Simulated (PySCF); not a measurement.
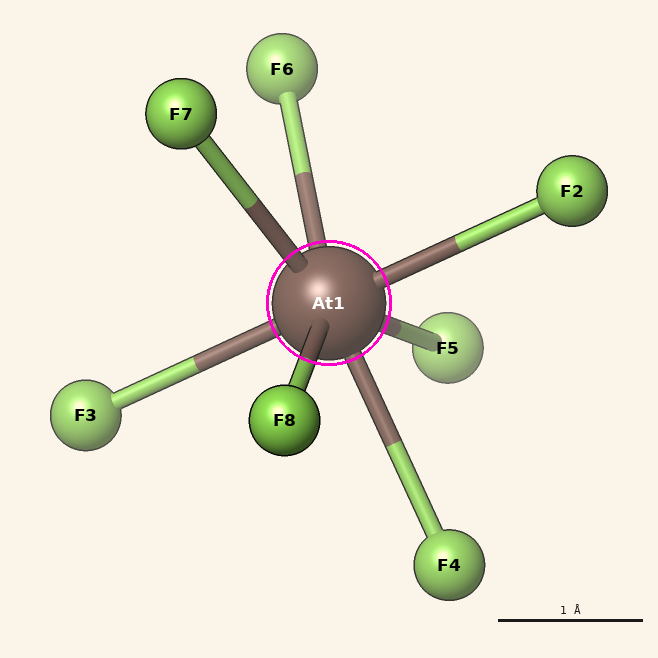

Orthographic view. Depth is shown by fading: the farther an atom, the more it takes the colour of the background. The computed structure is the end point of a PBE0/def2-SVP with core potentials optimisation.

Q: Which atoms are bonded to the circled atom?

A: The circled atom is At1; it is bonded to F2, F3, F4, F5, F6, F7, F8.

Q: Which atom is nearest the viewer?

A: F8, 1.8 Å in front of the mean position.

Q: Which atom is farthest from the viewer?

A: F5, 1.8 Å behind the mean position.

Time and hardware: the run behind this (8 atoms in its input) needed 56 s of wall time on 4 threads (processor not recorded).
